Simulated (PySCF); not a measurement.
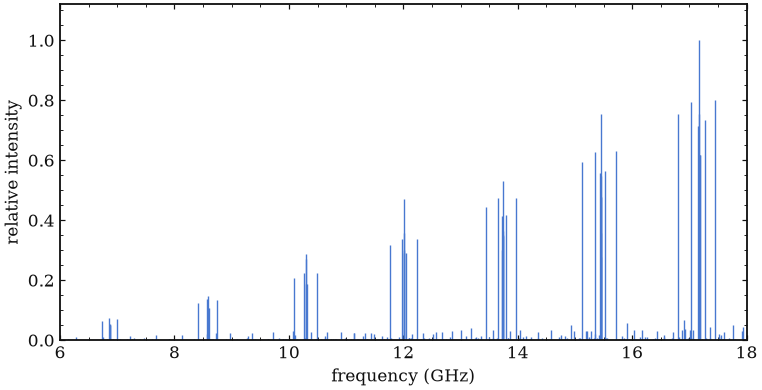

Simulated rotational absorption lines between 6 and 18 GHz at 10 K: rigid rotor with the equilibrium constants and dipole of one optimised conformer (PBE0-D3(BJ)/def2-SVP, PySCF 2.14.0), commonest isotopes; no centrifugal distortion, hyperfine structure, internal rotation or nuclear-spin weights; lines within 1 MHz of each other are summed.

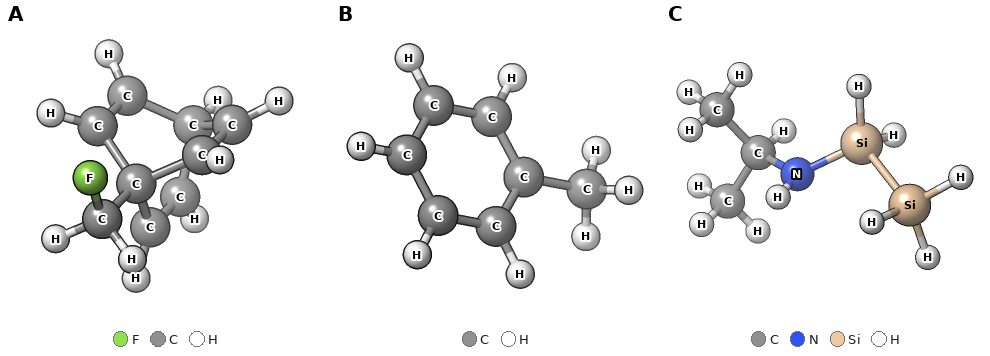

> Which molecule gives this spectrum? The candidates are drawn in the second picture.

Structure C, C₃H₁₃NSi₂, SMILES CC(C)N[SiH2][SiH3]. Rotational constants A, B, C = 4.798, 0.8908, 0.8255 GHz, |μa|, |μb|, |μc| = 1.24, 0.20, 0.54 D.

Known limits of this run: coarse grid, loose stop and no frequency check, small forces are noise and the end may be a saddle.

Timing: 3 timed runs behind this (PBE0-D3(BJ)/def2-SVP geometry optimisation; inputs of 15 to 19 atoms) needed 32 s to 2.2 min of wall time each, on one thread (processor not recorded).
